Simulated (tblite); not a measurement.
**C₂H₁₀B₄Si: saddle-point search**

C₂H₁₀B₄Si, computed with GFN2-xTB saddle search (eigenvector following) and harmonic vibrations, gas phase (tblite 0.8.0).

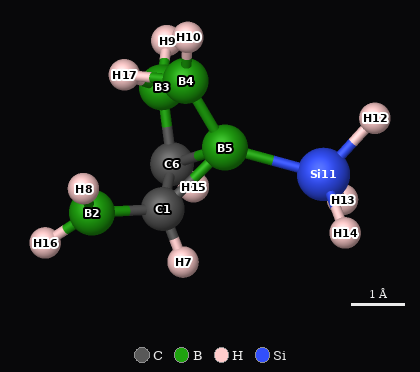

*The structure as given in the input (ball-and-stick view, seen on its broad side; atoms are numbered from 1 in the order of the input).*

Bond lengths as drawn: B–B 1.59 to 1.79 Å, B–C 1.50 to 1.76 Å, B–H 1.17 to 1.35 Å, B–Si 1.96 Å, C–C 1.46 Å, C–H 1.08 to 1.10 Å and H–Si 1.47 to 1.48 Å.

The input:
```
{"job": {"xc": "GFN2-xTB", "basis": "xTB", "kind": "saddle"}, "charge": 0, "multiplicity": 1}
C     -1.083244    -0.530374    -0.078836
B     -2.401816     0.297673    -0.128592
B      0.476068     0.872536    -1.415667
B      0.354417     1.639075     0.192980
B      0.407499     0.069014     0.431725
C     -0.105678    -0.488143    -1.159471
H     -1.299118    -1.552410     0.250525
H     -2.604600     1.237687     0.540166
H      1.279129     1.172550    -2.211931
H      0.592542     2.677761     0.671479
Si     1.634391    -1.143227     1.360995
H      2.899794    -0.534414     1.811160
H      2.068132    -2.315459     0.568137
H      1.057193    -1.751987     2.577971
H      0.249990    -1.422944    -1.574570
H     -3.254625    -0.068456    -0.848393
H     -0.270074     1.841119    -0.987678
```

The first line tells a small driver script what to run in tblite; the rest is the geometry in Å.

Hardware: 1 CPU thread, shared host.

Launch command:
```bash
OMP_NUM_THREADS=1 python <driver script> task.json out
```

Log:
```
step      E/eV     max force
  0    -433.58621   0.0246
  1    -433.58728   0.0413
  2    -433.58766   0.1068
  3    -433.58783   0.0164
  4    -433.58851   0.0305
  5    -433.58926   0.0378
  6    -433.59019   0.0222
  7    -433.59108   0.0636
  8    -433.59070   0.0093
  9    -433.59134   0.0203
 10    -433.59199   0.0251
 11    -433.59268   0.0145
 12    -433.59344   0.0395
 13    -433.59304   0.0069
 14    -433.59352   0.0129
 15    -433.59397   0.0159
 16    -433.59443   0.0091
 17    -433.59497   0.0238
 18    -433.59546   0.0297
 19    -433.59592   0.0298
 20    -433.59632   0.0296
 21    -433.59675   0.0295
 22    -433.59695   0.0234
 23    -433.59709   0.0158
 24    -433.59716   0.0104
 25    -433.59720   0.0062
 26    -433.59721   0.0020
lowest wavenumbers (cm-1): -295.9 55.8 108.9 161.9 176.3 182.7
```

Trajectory as extended XYZ (Å, eV, eV/Å), 12 frames, from step=0 to step=26:
```
17
Properties=species:S:1:pos:R:3:forces:R:3 step=0 energy=-433.58621
C    -1.0832   -0.5304   -0.0788    0.0010  -0.0020   0.0000
B    -2.4018    0.2977   -0.1286    0.0030  -0.0030   0.0020
B     0.4761    0.8725   -1.4157   -0.0010   0.0010  -0.0010
B     0.3544    1.6391    0.1930    0.0030   0.0010  -0.0010
B     0.4075    0.0690    0.4317   -0.0010   0.0020   0.0010
C    -0.1057   -0.4881   -1.1595   -0.0010   0.0020  -0.0020
H    -1.2991   -1.5524    0.2505    0.0000  -0.0030  -0.0040
H    -2.6046    1.2377    0.5402   -0.0030  -0.0140   0.0200
H     1.2791    1.1725   -2.2119   -0.0020  -0.0010  -0.0040
H     0.5925    2.6778    0.6715    0.0070   0.0020  -0.0040
Si    1.6344   -1.1432    1.3610   -0.0020   0.0020   0.0010
H     2.8998   -0.5344    1.8112   -0.0020   0.0000   0.0000
H     2.0681   -2.3155    0.5681   -0.0060   0.0000   0.0020
H     1.0572   -1.7520    2.5780   -0.0030   0.0060   0.0020
H     0.2500   -1.4229   -1.5746   -0.0010   0.0010  -0.0010
H    -3.2546   -0.0685   -0.8484    0.0080   0.0060  -0.0120
H    -0.2701    1.8411   -0.9877    0.0000   0.0000  -0.0010
17
Properties=species:S:1:pos:R:3:forces:R:3 step=2 energy=-433.58766
C    -1.0718   -0.5444   -0.1036    0.0030  -0.0020  -0.0040
B    -2.4068    0.2563   -0.1295    0.0030  -0.0020  -0.0010
B     0.4794    0.9091   -1.4156   -0.0010  -0.0020   0.0010
B     0.3638    1.6465    0.2080   -0.0010  -0.0020  -0.0020
B     0.3998    0.0746    0.4339    0.0000  -0.0050   0.0000
C    -0.0904   -0.4591   -1.1789   -0.0020   0.0000   0.0050
H    -1.2690   -1.5808    0.1917    0.0020   0.0070  -0.0030
H    -2.6095    1.2006    0.5330    0.0000  -0.0010   0.0010
H     1.2815    1.2217   -2.2084   -0.0010   0.0000   0.0020
H     0.6281    2.6782    0.6882    0.0000   0.0010   0.0020
Si    1.6120   -1.1440    1.3730    0.0590  -0.0670   0.0450
H     2.9483   -0.5898    1.6882   -0.0860  -0.0470  -0.0200
H     1.9077   -2.4063    0.6455   -0.0200   0.0860   0.0600
H     1.0780   -1.6131    2.6755    0.0450   0.0310  -0.0860
H     0.2827   -1.3812   -1.6080   -0.0010   0.0040   0.0020
H    -3.2702   -0.1360   -0.8221    0.0000  -0.0010  -0.0020
H    -0.2636    1.8678   -0.9709    0.0000   0.0000   0.0010
17
Properties=species:S:1:pos:R:3:forces:R:3 step=4 energy=-433.58851
C    -1.0718   -0.5442   -0.1032    0.0010   0.0000  -0.0010
B    -2.4066    0.2566   -0.1293    0.0010  -0.0010   0.0000
B     0.4791    0.9088   -1.4158    0.0000   0.0000   0.0000
B     0.3641    1.6465    0.2077    0.0000   0.0000   0.0000
B     0.3999    0.0746    0.4337    0.0000  -0.0010   0.0000
C    -0.0906   -0.4593   -1.1785    0.0000   0.0000   0.0010
H    -1.2690   -1.5805    0.1922    0.0010   0.0010  -0.0010
H    -2.6084    1.2024    0.5315    0.0000  -0.0010   0.0000
H     1.2810    1.2209   -2.2088    0.0000   0.0010   0.0010
H     0.6286    2.6783    0.6876   -0.0010   0.0000   0.0010
Si    1.6123   -1.1439    1.3727    0.0170  -0.0180   0.0140
H     2.9441   -0.5925    1.6920   -0.0250  -0.0150  -0.0090
H     1.9105   -2.4010    0.6469   -0.0080   0.0230   0.0180
H     1.0794   -1.6156    2.6698    0.0140   0.0110  -0.0230
H     0.2821   -1.3815   -1.6073    0.0000   0.0010   0.0000
H    -3.2709   -0.1370   -0.8202    0.0000  -0.0010  -0.0010
H    -0.2637    1.8675   -0.9712    0.0000   0.0000   0.0000
17
Properties=species:S:1:pos:R:3:forces:R:3 step=7 energy=-433.59108
C    -1.0664   -0.5512   -0.1188    0.0010   0.0000  -0.0020
B    -2.4074    0.2389   -0.1502    0.0000   0.0000  -0.0010
B     0.4856    0.9283   -1.4006    0.0000   0.0000   0.0000
B     0.3492    1.6468    0.2302    0.0000   0.0000   0.0000
B     0.3944    0.0728    0.4394    0.0000   0.0000   0.0010
C    -0.0753   -0.4467   -1.1837    0.0000   0.0010   0.0010
H    -1.2578   -1.5923    0.1629    0.0010   0.0010  -0.0010
H    -2.6234    1.1763    0.5181    0.0000  -0.0020  -0.0010
H     1.2930    1.2556   -2.1819   -0.0010   0.0000   0.0020
H     0.6012    2.6753    0.7240   -0.0010  -0.0010   0.0000
Si    1.6074   -1.1469    1.3749    0.0370  -0.0340   0.0300
H     2.9973   -0.6660    1.5291   -0.0570  -0.0270  -0.0080
H     1.7573   -2.4756    0.7319   -0.0060   0.0480   0.0310
H     1.1666   -1.4759    2.7497    0.0240   0.0130  -0.0540
H     0.3085   -1.3612   -1.6192    0.0000   0.0020   0.0000
H    -3.2616   -0.1545   -0.8537    0.0010   0.0000   0.0000
H    -0.2686    1.8763   -0.9522    0.0000   0.0000   0.0000
17
Properties=species:S:1:pos:R:3:forces:R:3 step=9 energy=-433.59134
C    -1.0665   -0.5510   -0.1185    0.0000   0.0000  -0.0010
B    -2.4075    0.2392   -0.1499    0.0000   0.0000  -0.0010
B     0.4855    0.9279   -1.4007    0.0000   0.0000   0.0000
B     0.3494    1.6468    0.2299    0.0000   0.0000   0.0000
B     0.3944    0.0729    0.4394    0.0000   0.0000   0.0000
C    -0.0755   -0.4469   -1.1835    0.0000   0.0000   0.0000
H    -1.2581   -1.5920    0.1634    0.0000   0.0000  -0.0010
H    -2.6232    1.1768    0.5181    0.0000  -0.0010  -0.0010
H     1.2929    1.2550   -2.1822    0.0000   0.0010   0.0010
H     0.6015    2.6753    0.7234   -0.0010   0.0000   0.0010
Si    1.6075   -1.1469    1.3748    0.0120  -0.0110   0.0100
H     2.9946   -0.6664    1.5316   -0.0170  -0.0100  -0.0050
H     1.7600   -2.4727    0.7321   -0.0050   0.0140   0.0110
H     1.1671   -1.4782    2.7466    0.0090   0.0070  -0.0160
H     0.3081   -1.3616   -1.6188    0.0010   0.0010   0.0000
H    -3.2617   -0.1542   -0.8532    0.0000   0.0000  -0.0010
H    -0.2685    1.8761   -0.9525    0.0000   0.0000   0.0000
17
Properties=species:S:1:pos:R:3:forces:R:3 step=11 energy=-433.59268
C    -1.0645   -0.5539   -0.1255    0.0000   0.0000  -0.0010
B    -2.4080    0.2318   -0.1605    0.0000   0.0000  -0.0010
B     0.4887    0.9364   -1.3929    0.0000   0.0000   0.0000
B     0.3420    1.6467    0.2407    0.0000   0.0000   0.0000
B     0.3914    0.0719    0.4426    0.0000   0.0000   0.0000
C    -0.0684   -0.4414   -1.1850    0.0000   0.0000   0.0000
H    -1.2537   -1.5969    0.1505    0.0000   0.0000  -0.0010
H    -2.6306    1.1657    0.5104    0.0000  -0.0010  -0.0010
H     1.2990    1.2702   -2.1684    0.0000   0.0010   0.0010
H     0.5876    2.6737    0.7407   -0.0010   0.0000   0.0010
Si    1.6056   -1.1483    1.3755    0.0080  -0.0070   0.0070
H     3.0118   -0.7062    1.4553   -0.0120  -0.0070  -0.0040
H     1.6912   -2.5004    0.7773   -0.0030   0.0090   0.0080
H     1.2157   -1.4145    2.7758    0.0070   0.0050  -0.0110
H     0.3203   -1.3527   -1.6230    0.0010   0.0010   0.0000
H    -3.2572   -0.1616   -0.8699    0.0000   0.0000  -0.0010
H    -0.2709    1.8797   -0.9437    0.0000   0.0000   0.0010
17
Properties=species:S:1:pos:R:3:forces:R:3 step=14 energy=-433.59352
C    -1.0633   -0.5557   -0.1301    0.0000   0.0000  -0.0010
B    -2.4084    0.2269   -0.1678    0.0000   0.0000  -0.0010
B     0.4909    0.9419   -1.3874    0.0000   0.0000   0.0000
B     0.3368    1.6466    0.2480    0.0000   0.0000   0.0000
B     0.3893    0.0713    0.4450    0.0000   0.0000   0.0000
C    -0.0636   -0.4379   -1.1858    0.0000   0.0000   0.0000
H    -1.2511   -1.6000    0.1421    0.0000   0.0000  -0.0010
H    -2.6356    1.1585    0.5049    0.0000  -0.0010  -0.0010
H     1.3031    1.2802   -2.1589    0.0000   0.0010   0.0010
H     0.5781    2.6725    0.7522   -0.0010   0.0000   0.0010
Si    1.6045   -1.1492    1.3759    0.0070  -0.0070   0.0060
H     3.0209   -0.7344    1.4042   -0.0110  -0.0060  -0.0030
H     1.6460   -2.5168    0.8093   -0.0030   0.0090   0.0070
H     1.2504   -1.3725    2.7928    0.0060   0.0040  -0.0100
H     0.3284   -1.3469   -1.6254    0.0010   0.0010   0.0000
H    -3.2541   -0.1664   -0.8814    0.0000   0.0000  -0.0010
H    -0.2725    1.8819   -0.9377    0.0000   0.0000   0.0000
17
Properties=species:S:1:pos:R:3:forces:R:3 step=16 energy=-433.59443
C    -1.0619   -0.5577   -0.1353    0.0000   0.0000  -0.0010
B    -2.4089    0.2216   -0.1765    0.0000   0.0000   0.0000
B     0.4935    0.9481   -1.3808    0.0000   0.0000   0.0000
B     0.3307    1.6464    0.2566    0.0000   0.0000   0.0000
B     0.3867    0.0705    0.4478    0.0000   0.0000   0.0000
C    -0.0581   -0.4339   -1.1865    0.0000   0.0000   0.0000
H    -1.2482   -1.6034    0.1325    0.0000   0.0000  -0.0010
H    -2.6414    1.1505    0.4980    0.0000  -0.0010   0.0000
H     1.3081    1.2916   -2.1474    0.0000   0.0010   0.0010
H     0.5667    2.6711    0.7658   -0.0010   0.0000   0.0010
Si    1.6033   -1.1503    1.3763    0.0050  -0.0040   0.0040
H     3.0289   -0.7687    1.3451   -0.0070  -0.0050  -0.0030
H     1.5947   -2.5337    0.8482   -0.0020   0.0060   0.0050
H     1.2930   -1.3243    2.8098    0.0050   0.0030  -0.0070
H     0.3378   -1.3404   -1.6278    0.0000   0.0000   0.0000
H    -3.2505   -0.1718   -0.8950    0.0000   0.0000  -0.0010
H    -0.2743    1.8844   -0.9308    0.0000   0.0000   0.0000
17
Properties=species:S:1:pos:R:3:forces:R:3 step=18 energy=-433.59546
C    -1.0603   -0.5605   -0.1425    0.0010   0.0000  -0.0010
B    -2.4096    0.2145   -0.1891    0.0000   0.0000   0.0000
B     0.4971    0.9565   -1.3711    0.0000   0.0000   0.0000
B     0.3219    1.6459    0.2687    0.0000   0.0000   0.0000
B     0.3829    0.0692    0.4519    0.0000   0.0000   0.0000
C    -0.0504   -0.4285   -1.1871    0.0000   0.0000   0.0010
H    -1.2447   -1.6080    0.1196    0.0000   0.0000  -0.0010
H    -2.6497    1.1400    0.4876    0.0000  -0.0010  -0.0010
H     1.3153    1.3070   -2.1308    0.0000   0.0000   0.0010
H     0.5500    2.6689    0.7849   -0.0010  -0.0010   0.0000
Si    1.6019   -1.1518    1.3766    0.0170  -0.0150   0.0150
H     3.0369   -0.8183    1.2629   -0.0280  -0.0100   0.0010
H     1.5249   -2.5544    0.9046    0.0010   0.0220   0.0120
H     1.3554   -1.2580    2.8299    0.0090   0.0030  -0.0270
H     0.3507   -1.3316   -1.6306    0.0000   0.0010   0.0000
H    -3.2452   -0.1788   -0.9145    0.0010   0.0000   0.0000
H    -0.2771    1.8877   -0.9211    0.0000   0.0000   0.0000
17
Properties=species:S:1:pos:R:3:forces:R:3 step=21 energy=-433.59675
C    -1.0579   -0.5648   -0.1546    0.0010   0.0000  -0.0010
B    -2.4107    0.2031   -0.2108    0.0000   0.0000   0.0000
B     0.5033    0.9704   -1.3542    0.0000   0.0000   0.0000
B     0.3065    1.6449    0.2894    0.0000   0.0000   0.0000
B     0.3762    0.0671    0.4593    0.0000   0.0000   0.0000
C    -0.0375   -0.4195   -1.1874    0.0000   0.0000   0.0010
H    -1.2393   -1.6152    0.0977    0.0000   0.0000   0.0000
H    -2.6636    1.1227    0.4692    0.0000  -0.0010   0.0000
H     1.3276    1.3327   -2.1016    0.0000   0.0000   0.0010
H     0.5212    2.6648    0.8173    0.0000  -0.0010   0.0000
Si    1.5997   -1.1543    1.3771    0.0180  -0.0150   0.0140
H     3.0360   -0.9104    1.1275   -0.0280  -0.0080   0.0050
H     1.4139   -2.5779    1.0097    0.0040   0.0230   0.0090
H     1.4697   -1.1498    2.8487    0.0050  -0.0010  -0.0280
H     0.3727   -1.3167   -1.6344    0.0000   0.0010   0.0000
H    -3.2360   -0.1900   -0.9481    0.0000   0.0000   0.0000
H    -0.2818    1.8928   -0.9047    0.0000   0.0000   0.0000
17
Properties=species:S:1:pos:R:3:forces:R:3 step=23 energy=-433.59709
C    -1.0568   -0.5667   -0.1603    0.0000   0.0000   0.0000
B    -2.4112    0.1981   -0.2209    0.0000   0.0000   0.0000
B     0.5060    0.9768   -1.3462    0.0000   0.0000   0.0000
B     0.2994    1.6443    0.2988    0.0000   0.0000   0.0000
B     0.3731    0.0661    0.4626    0.0000   0.0000   0.0000
C    -0.0316   -0.4153   -1.1875    0.0000   0.0000   0.0000
H    -1.2368   -1.6184    0.0877    0.0000   0.0000   0.0000
H    -2.6698    1.1149    0.4606    0.0000   0.0000   0.0000
H     1.3331    1.3444   -2.0880    0.0000   0.0000   0.0000
H     0.5078    2.6627    0.8321    0.0000   0.0000   0.0000
Si    1.5987   -1.1555    1.3773    0.0090  -0.0080   0.0080
H     3.0297   -0.9557    1.0678   -0.0150  -0.0040   0.0030
H     1.3664   -2.5839    1.0617    0.0030   0.0120   0.0040
H     1.5249   -1.1021    2.8509    0.0020  -0.0010  -0.0150
H     0.3829   -1.3098   -1.6359    0.0000   0.0000   0.0000
H    -3.2317   -0.1949   -0.9636    0.0000   0.0000   0.0000
H    -0.2841    1.8951   -0.8971    0.0000   0.0000   0.0000
17
Properties=species:S:1:pos:R:3:forces:R:3 step=26 energy=-433.59721
C    -1.0556   -0.5684   -0.1655    0.0000   0.0000   0.0000
B    -2.4115    0.1934   -0.2297    0.0000   0.0000   0.0000
B     0.5084    0.9826   -1.3393    0.0000   0.0000   0.0000
B     0.2932    1.6438    0.3070    0.0000   0.0000   0.0000
B     0.3705    0.0652    0.4654    0.0000   0.0000   0.0000
C    -0.0264   -0.4114   -1.1877    0.0000   0.0000   0.0000
H    -1.2344   -1.6213    0.0784    0.0000   0.0000   0.0000
H    -2.6753    1.1075    0.4535    0.0000   0.0000   0.0000
H     1.3378    1.3550   -2.0760    0.0000   0.0000   0.0000
H     0.4963    2.6608    0.8450    0.0000   0.0000   0.0000
Si    1.5978   -1.1565    1.3776    0.0010  -0.0010   0.0010
H     3.0211   -0.9978    1.0166   -0.0020   0.0000   0.0000
H     1.3256   -2.5870    1.1100    0.0000   0.0010   0.0000
H     1.5746   -1.0604    2.8497    0.0000   0.0000  -0.0020
H     0.3920   -1.3034   -1.6376    0.0000   0.0000   0.0000
H    -3.2278   -0.1993   -0.9770    0.0000   0.0000   0.0000
H    -0.2861    1.8973   -0.8904    0.0000   0.0000   0.0000
```

Results in brief:

- outcome: converged
- total energy: −433.5972 eV
- point group: C1
- wall time: 8.2 s
- peak memory: 0.18 GiB

Hardware used: one thread of Arm Neoverse V1. The machine was shared with other jobs.
